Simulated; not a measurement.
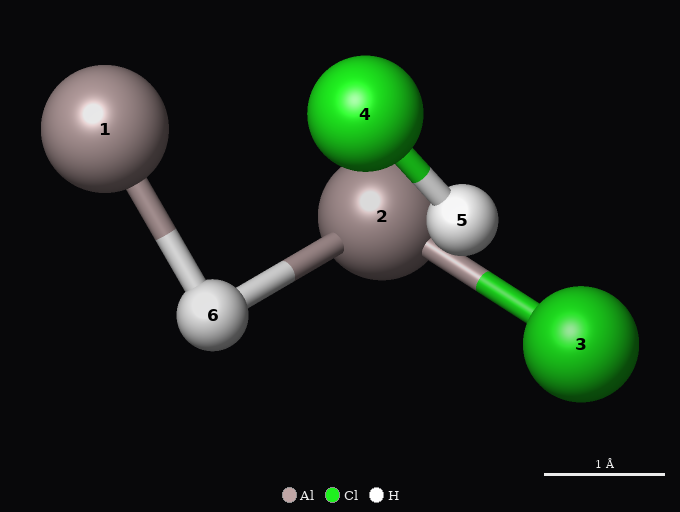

Computed geometry: PBE0-D4/def2-TZVP optimisation. No frequency run is at hand to confirm it as a minimum.

Estimate the angles Cl3–Al2–H6, Al1–H6–Al2.

```csv
angle,degrees
Cl3–Al2–H6,96.6
Al1–H6–Al2,92.0
```

Run time: the PBE0-D4/def2-TZVP run behind this (6 atoms in its input) took 50 s on 2 threads of Intel Xeon Platinum 8259CL. The host was shared, so the time is rough. The program was a development build.
